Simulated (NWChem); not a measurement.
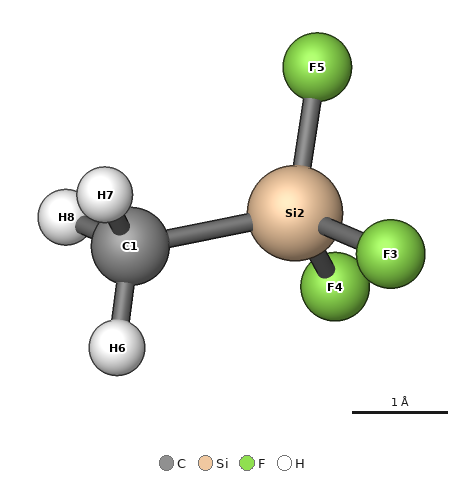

Fig. 1: The structure as given in the input (ball-and-stick view, seen at a tilt; atoms are numbered from 1 in the order of the input).

**CH3F3Si (charge +1): single-point calculation (part 1 of 2)**

System: CH3F3Si, charge +1, multiplicity 2.
Method: BLYP/6-31G*, UKS (NWChem 7.3.0).

The run did not end well. The geometry is that of the parent species in another charge or spin state. The geometry comes from this level: PBE0-D4/def2-TZVP.

### Log
```
Northwest Computational Chemistry Package (NWChem) 7.3.0
             --------------------------------------------------------

           Job information
           ---------------

    nwchem branch   = 7.3.0
    use scalapack   = T
    input           = test.nw
    prefix          = test.
    data base       = ./test.db
    status          = startup
    nproc           =        1

           Memory information
           ------------------

    heap     =     72089598 doubles =      550.0 Mbytes
    stack    =     72089595 doubles =      550.0 Mbytes
    global   =    144179200 doubles =     1100.0 Mbytes (distinct from heap & stack)
    total    =    288358393 doubles =     2200.0 Mbytes
    verify   = yes
    hardfail = no

           Directory information
           ---------------------

  0 permanent = .
  0 scratch   = .

                                NWChem Input Module
                                -------------------

                                   CH3F3Si BLYP
                                   ------------

 Scaling coordinates for geometry "geometry" by  1.889725989
 (inverse scale =  0.529177249)

                             Geometry "geometry" -> ""
                             -------------------------

 Output coordinates in angstroms (scale by  1.889725989 to convert to a.u.)

  No.       Tag          Charge          X              Y              Z
 ---- ---------------- ---------- -------------- -------------- --------------
    1 C                    6.0000    -0.80530000    -0.18270000     0.52400000
    2 Si                  14.0000     0.70280000     0.14150000    -0.45640000
    3 F                    9.0000     1.97340000    -0.54720000     0.17920000
    4 F                    9.0000     0.56940000    -0.40300000    -1.93240000
    5 F                    9.0000     1.01400000     1.68600000    -0.55780000
    6 H                    1.0000    -1.00220000    -1.25520000     0.57950000
    7 H                    1.0000    -0.69030000     0.19990000     1.54010000
    8 H                    1.0000    -1.66980000     0.30370000     0.06790000

      Atomic Mass
      -----------

      C                 12.000000
      Si                27.976930
      F                 18.998400
      H                  1.007825

 Effective nuclear repulsion energy (a.u.)     263.8344226410

            Nuclear Dipole moment (a.u.)
            ----------------------------
        X                 Y               Z
 ---------------- ---------------- ----------------
    63.6011847894    12.7658549433   -41.3039299050

            XYZ format geometry
            -------------------
     8
 geometry
 C                    -0.80530000    -0.18270000     0.52400000
 Si                    0.70280000     0.14150000    -0.45640000
 F                     1.97340000    -0.54720000     0.17920000
 F                     0.56940000    -0.40300000    -1.93240000
 F                     1.01400000     1.68600000    -0.55780000
 H                    -1.00220000    -1.25520000     0.57950000
 H                    -0.69030000     0.19990000     1.54010000
 H                    -1.66980000     0.30370000     0.06790000

 ==============================================================================
                                internuclear distances
 ------------------------------------------------------------------------------
       center one      |      center two      | atomic units |  angstroms
 ------------------------------------------------------------------------------
    2 Si               |   1 C                |     3.45394  |     1.82775
    3 F                |   2 Si               |     2.98357  |     1.57883
    4 F                |   2 Si               |     2.98364  |     1.57888
    5 F                |   2 Si               |     2.98350  |     1.57880
    6 H                |   1 C                |     2.06327  |     1.09184
    7 H                |   1 C                |     2.06324  |     1.09182
    8 H                |   1 C                |     2.06316  |     1.09177
 ------------------------------------------------------------------------------
                         number of included internuclear distances:          7
 ==============================================================================

 ==============================================================================
                                 internuclear angles
 ------------------------------------------------------------------------------
        center 1       |       center 2       |       center 3       |  degrees
 ------------------------------------------------------------------------------
    2 Si               |   1 C                |   6 H                |   110.51
    2 Si               |   1 C                |   7 H                |   110.50
    2 Si               |   1 C                |   8 H                |   110.50
    6 H                |   1 C                |   7 H                |   108.42
    6 H                |   1 C                |   8 H                |   108.42
    7 H                |   1 C                |   8 H                |   108.43
    1 C                |   2 Si               |   3 F                |   111.76
    1 C                |   2 Si               |   4 F                |   111.75
    1 C                |   2 Si               |   5 F                |   111.75
    3 F                |   2 Si               |   4 F                |   107.09
    3 F                |   2 Si               |   5 F                |   107.10
    4 F                |   2 Si               |   5 F                |   107.10
 ------------------------------------------------------------------------------
                            number of included internuclear angles:         12
 ==============================================================================

                      Basis "ao basis" -> "" (spherical)
                      -----
  [basis functions not shown]

 Summary of "ao basis" -> "" (spherical)
 ------------------------------------------------------------------------------
       Tag                 Description            Shells   Functions and Types
 ---------------- ------------------------------  ------  ---------------------
 C                           6-31G*                  6       14   3s2p1d
 Si                          6-31G*                  8       18   4s3p1d
 F                           6-31G*                  6       14   3s2p1d
 H                           6-31G*                  2        2   2s

                                 NWChem DFT Module
                                 -----------------

                                   CH3F3Si BLYP

 Summary of "ao basis" -> "ao basis" (spherical)
 ------------------------------------------------------------------------------
       Tag                 Description            Shells   Functions and Types
 ---------------- ------------------------------  ------  ---------------------
 C                           6-31G*                  6       14   3s2p1d
 Si                          6-31G*                  8       18   4s3p1d
 F                           6-31G*                  6       14   3s2p1d
 H                           6-31G*                  2        2   2s

  Caching 1-el integrals
  itol2e modified to match energy
  convergence criterion.
  tol_rho modified to match energy
  convergence criterion.

            General Information
            -------------------
          SCF calculation type: DFT
          Wavefunction type:  spin polarized.
          No. of atoms     :     8
          No. of electrons :    49
           Alpha electrons :    25
            Beta electrons :    24
          Charge           :     1
          Spin multiplicity:     2
          Use of symmetry is: off; symmetry adaption is: off
          Maximum number of iterations: 100
          AO basis - number of functions:    80
                     number of shells:    38
          Convergence on energy requested:  1.00D-08
          Convergence on density requested:  1.00D-05
          Convergence on gradient requested:  5.00D-04

              XC Information
              --------------
                    Becke 1988 Exchange Functional  1.000
              Lee-Yang-Parr Correlation Functional  1.000

             Grid Information
             ----------------
          Grid used for XC integration:  xfine
          Radial quadrature: Mura-Knowles
          Angular quadrature: Lebedev.
          Tag              B.-S. Rad. Rad. Pts. Rad. Cut. Ang. Pts.
          ---              ---------- --------- --------- ---------
          C                   0.70      100           8.0      1454
          Si                  1.10      125           8.0      1454
          F                   0.50      100          10.0      1454
          H                   0.35      100          10.0      1202
          Grid pruning is: on
          Number of quadrature shells:   825
          Spatial weights used:  Erf1

          Convergence Information
          -----------------------
          Convergence aids based upon iterative change in
          total energy or number of iterations.
          Levelshifting, if invoked, occurs when the
          HOMO/LUMO gap drops below (HL_TOL):  1.00D-02
          DIIS, if invoked, will attempt to extrapolate
          using up to (NFOCK): 10 stored Fock matrices.

                    Damping( 0%)  Levelshifting(0.5)       DIIS
                  --------------- ------------------- ---------------
          dE  on:    start            ASAP                start
          dE off:    2 iters        100 iters           100 iters

      Screening Tolerance Information
      -------------------------------
          Density screening/tol_rho:  1.00D-11
          AO Gaussian exp screening on grid/accAOfunc:  18
          CD Gaussian exp screening on grid/accCDfunc:  20
          XC Gaussian exp screening on grid/accXCfunc:  20
          Schwarz screening/accCoul:  1.00D-09

      Superposition of Atomic Density Guess
      -------------------------------------

 Sum of atomic energies:        -626.08925532

 Renormalizing density from      50.00 to     49

      Non-variational initial energy
      ------------------------------
```

Time and hardware: the NWChem run behind this (8 atoms in its input) was stopped at its time limit after 4.5 min of wall time on one thread of Intel Xeon Platinum 8488C (Sapphire Rapids). Launch command: `nwchem test.nw > test.out`. The host was shared, so the time is rough.
